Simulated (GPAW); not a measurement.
**MgNH2F (SMILES [NH2][Mg][F]): revPBE-D4/dzp (scalar-relativistic datasets, langevin dynamics)**

Wanted: molecular dynamics of MgNH2F. The job is set up through an ASE script.

The calculation is run with GPAW 26.7.0.

4 further runs of the same task are left out: 1 that didn't finish, 3 set aside as unsound or not needed.

**1. The molecule**

MgNH2F: 5 atoms, total charge 0, spin state singlet. As SMILES, `[NH2][Mg][F]`. The shape is that of a PBE0-D4/def2-TZVP optimisation. The run starts from this shape.

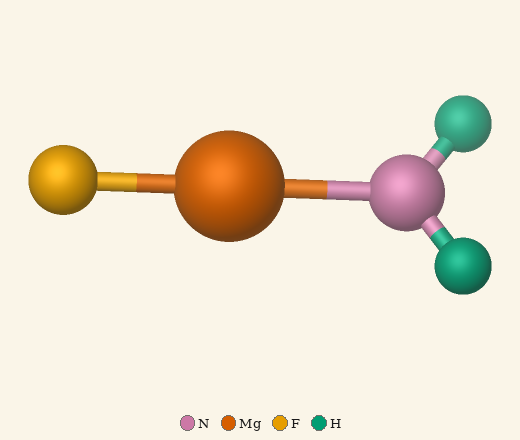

Viewed from a chosen angle; nitrogen pink, magnesium orange, fluorine amber, hydrogen teal.

**2. Molecular dynamics at revPBE-D4/dzp (scalar-relativistic datasets, langevin dynamics)**

Contents of run.py:

```python
import numpy as np
from ase import Atoms, units
from ase.calculators.mixing import SumCalculator
from ase.md.langevin import Langevin
from ase.md.velocitydistribution import MaxwellBoltzmannDistribution, Stationary, ZeroRotation
from dftd4.ase import DFTD4
from gpaw import GPAW

# Atomic positions
system = Atoms(["N", "Mg", "F", "H", "H"],
    positions=[[ -0.550500,   0.605900,  -0.218900],
               [  0.668100,  -0.744500,   0.240100],
               [  1.808300,  -2.007900,   0.669400],
               [ -0.549300,   1.554100,   0.125000],
               [ -1.326800,   0.518800,  -0.857000]])
system.center(vacuum=4.5)

# Ground state
dft = GPAW(mode="lcao",
           h=0.18,
           maxiter=100,
           occupations={"name": "fermi-dirac", "width": 0.02},
           basis="dzp",
           symmetry="off",
           xc="revPBE",
           txt="FH2MgN.txt")
system.calc = SumCalculator([DFTD4(method="revPBE"), dft])

rng = np.random.default_rng(544)
MaxwellBoltzmannDistribution(system, temperature_K=300, rng=rng)
Stationary(system)
ZeroRotation(system)
dyn = Langevin(system, timestep=0.5 * units.fs, temperature_K=300, friction=0.01 / units.fs, rng=rng, trajectory="md.traj", logfile="-")
dyn.run(20)
```

Launch:

```
$ python3 run.py
```

The log of the run:

```text
run.py:30: DeprecationWarning: Use thermalize_momenta
  MaxwellBoltzmannDistribution(system, temperature_K=300, rng=rng)
FutureWarning: The implementation of `fixcm=True` in `Langevin` does not strictly sample the correct NVT distributions. The deviations are typically small for large systems but can be more pronounced for small systems. Use `fixcm=False` together with `ase.constraints.FixCom`. `fixcm` is deprecated since ASE 3.28.0 and will be removed in a future release.
  warnings.warn(msg, FutureWarning)
Time[ps]      Etot[eV]     Epot[eV]     Ekin[eV]    T[K]
0.0000         -20.0131     -20.1473       0.1343   207.7
0.0005         -20.0187     -20.1515       0.1328   205.5
0.0010         -20.0299     -20.1575       0.1276   197.5
0.0015         -20.0262     -20.1607       0.1345   208.1
0.0020         -20.0154     -20.1602       0.1448   224.1
0.0025         -19.9962     -20.1557       0.1595   246.8
0.0030         -20.0135     -20.1461       0.1326   205.2
0.0035         -20.0291     -20.1343       0.1052   162.8
0.0040         -20.0218     -20.1239       0.1021   158.0
0.0045         -20.0300     -20.1183       0.0883   136.6
0.0050         -20.0223     -20.1175       0.0952   147.2
0.0055         -20.0150     -20.1218       0.1069   165.3
0.0060         -19.9962     -20.1281       0.1319   204.1
0.0065         -20.0001     -20.1314       0.1313   203.1
0.0070         -19.9764     -20.1279       0.1515   234.4
0.0075         -19.9686     -20.1147       0.1461   226.1
0.0080         -19.9659     -20.0958       0.1300   201.1
0.0085         -19.9458     -20.0749       0.1291   199.8
0.0090         -19.9529     -20.0606       0.1077   166.6
0.0095         -19.9356     -20.0626       0.1270   196.5
0.0100         -19.9283     -20.0738       0.1455   225.1
```

FH2MgN.txt (excerpt; [...] marks lines left out):

```text
[...]
Converged in 5 steps
[...]
dipole moment: (-0.248855, 0.294100, -0.159558)  # |e|*Ang
[...]
Converged in 6 steps
[...]
Energy contributions relative to reference atoms: (reference = -9676.145415)
Energy contributions:
  Kinetic:          34.335391
  Coulomb:         -30.365688
  Zero:              0.510398
  External:          0.000000
  Xc:              -24.406982
  Entropy:          -0.000000
  Spinorbit:         0.000000
  ----------------------------
  Free energy:     -19.926881
  Extrapolated:    -19.926881
dipole moment: (-0.248929, 0.294065, -0.164708)  # |e|*Ang
Fermi level: -4.302
Eigenvalues  # (at kpt = [0.000, 0.000, 0.000])
| band index |      eig [eV] | occ [0-2] |
|------------|---------------|-----------|
|          0 |       -80.005 |     2.000 |
|        ... |               |           |
|          4 |       -26.135 |     2.000 |
|          5 |       -19.544 |     2.000 |
|          6 |       -10.908 |     2.000 |
[... 10 lines of this table left out ...]
|         17 |         3.714 |     0.000 |
Gap: 3.712 eV
Transition (v -> c):
[...]
Forces  # eV/Ang
|        x |        y |        z |
|----------|----------|----------|
|  0.35263 | -1.17044 |  0.01290 |  # N    0
| -0.10605 | -0.03244 | -0.12667 |  # Mg   1
|  0.61600 | -0.71693 |  0.30794 |  # F    2
|  0.06072 |  1.79218 |  0.59749 |  # H    3
| -1.01563 |  0.18038 | -0.73621 |  # H    4
Force computation time: 0.146  # s
timing:  # [seconds]
  Total:  89.923  # ━━━━━━━━━━━━━━━━━━━━━━━━━━━━━━━━━━━━━━━━━━━━━━━━━━━━━━━━━
  Init:    5.810  # ━━━╸
  SCF:    64.552  # ━━━━━━━━━━━━━━━━━━━━━━━━━━━━━━━━━━━━━━━━━
  Forces:  3.154  # ━━
  Move:   16.279  # ━━━━━━━━━━╸
```

It took 90 s on 1 thread of Intel Xeon 6975P-C (Granite Rapids), shared host; peak memory 0.69 GiB.

Steps, from the record of the run:

```csv
step,potential energy change (eV),largest force (eV/Å),temperature (K)
0,0.0000,1.1181,208
1,-0.0042,1.0765,205
2,-0.0102,0.8778,197
3,-0.0134,0.6732,208
4,-0.0129,0.7205,224
5,-0.0084,0.7624,247
6,0.0012,0.9656,205
7,0.0130,1.2322,163
8,0.0234,1.4271,158
9,0.0290,1.5288,137
10,0.0298,1.5491,147
11,0.0255,1.4708,165
12,0.0192,1.3250,204
13,0.0159,1.1849,203
14,0.0194,1.1227,234
15,0.0326,1.4616,226
16,0.0515,1.7768,201
17,0.0724,1.9590,200
18,0.0868,1.9322,167
19,0.0847,1.9825,196
20,0.0735,1.9129,225
```

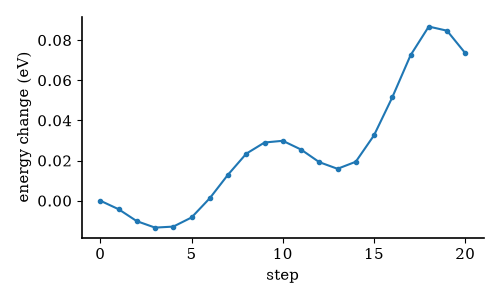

Energy along the run.
